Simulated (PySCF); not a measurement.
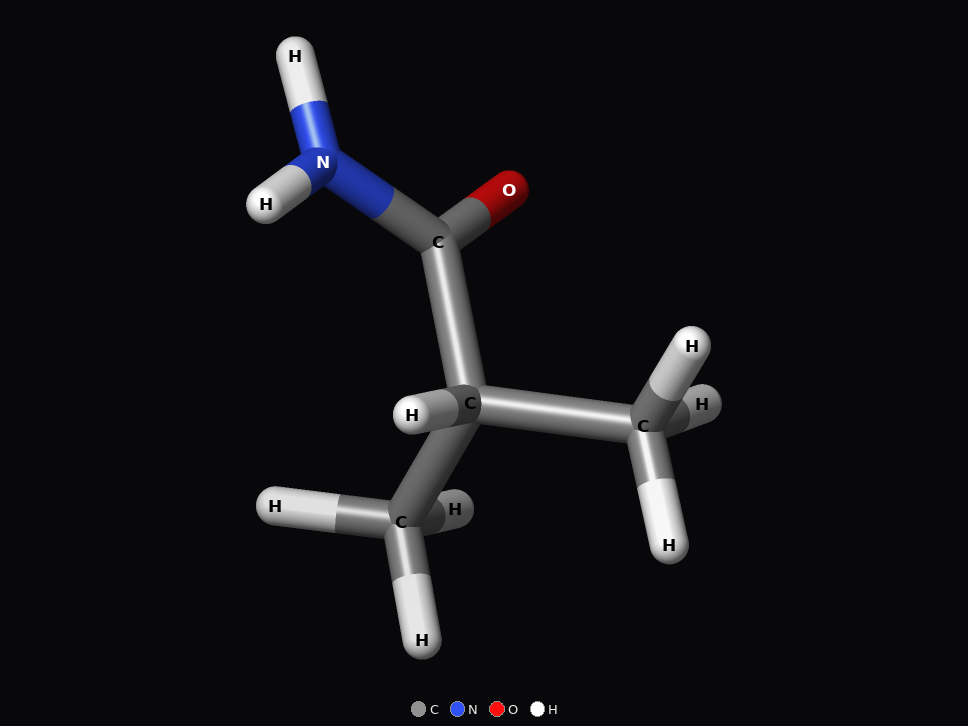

The computed structure is the end point of a PBE0-D3(BJ)/def2-SVP optimisation. No frequency run is at hand to confirm it as a minimum. Program: PySCF 2.14.0.

Compare HOMO–LUMO gap (eV), dipole (D), HOMO energy (eV) at these levels: PBE0/IGLO-III; PBE0/aug-cc-pVDZ; PBE0/cc-pVDZ; PBE0/cc-pVTZ; PBE0/pcSseg-0.

| level | HOMO–LUMO gap (eV) | dipole (D) | HOMO energy (eV) |
| --- | --- | --- | --- |
| PBE0/IGLO-III | 7.65 | 3.68 | −7.27 |
| PBE0/aug-cc-pVDZ | 6.91 | 3.67 | −7.26 |
| PBE0/cc-pVDZ | 8.13 | 3.53 | −6.91 |
| PBE0/cc-pVTZ | 7.97 | 3.63 | −7.17 |
| PBE0/pcSseg-0 | 8.12 | 3.76 | −7.12 |

Run times: 5 timed runs behind this (inputs of 15 atoms) took 16 to 98 s of wall time each (median 65 s), on one thread (processor not recorded).
